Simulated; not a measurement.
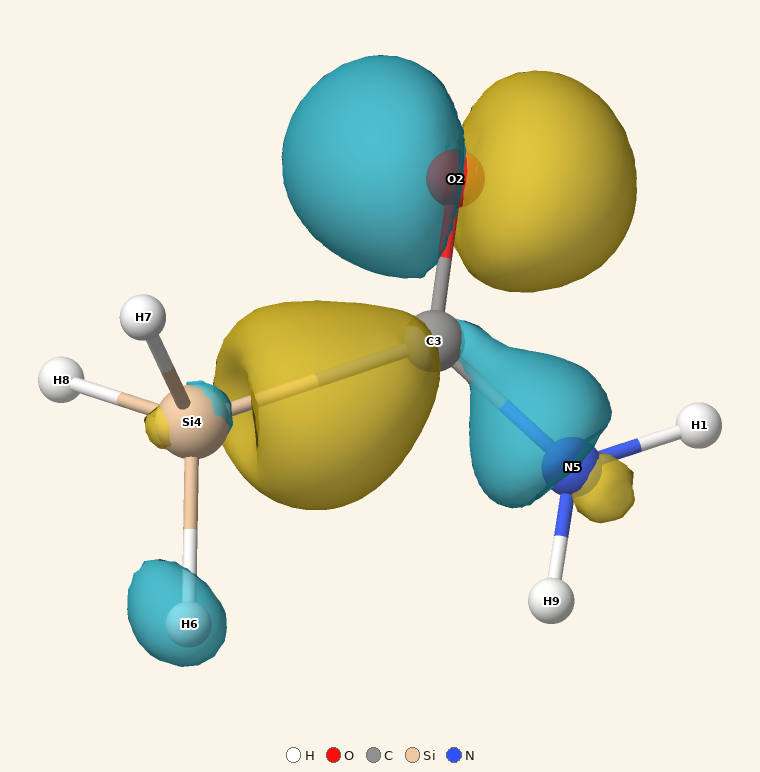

Figure 1: CH₅NOSi. The HOMO at ±0.15 Å⁻³ᐟ² (yellow and cyan are the two phases), seen at a tilt.

The product side of a reaction path; geometry: PBE0-D4/def2-TZVP.

Method: RKS PBE0-D4/def2-TZVPP.

```xyz
9

H    -1.6896   -1.1704   -1.3840
O     0.2224   -1.8961    0.0666
C    -0.1241   -0.7488   -0.1391
Si    0.8587    0.6706    0.7077
N    -1.1703   -0.4300   -0.9372
H     0.3104    2.0108    0.3539
H     0.7680    0.4670    2.1724
H     2.2662    0.5737    0.2553
H    -1.4416    0.5231   -1.0955
```

**Describe this orbital and give its energy.**

By Hirshfeld shares it lies mainly on O2 (about 60 %), C3 (about 15 %), Si4 (about 15 %) and N5 (about 5 %). Its energy is −7.13 eV.

Run time: the PBE0-D4/def2-TZVPP run behind this (9 atoms in its input) took 1.9 s of wall time on 4 threads of Intel Xeon Platinum 8175M. The host was shared, and the program was a development build.
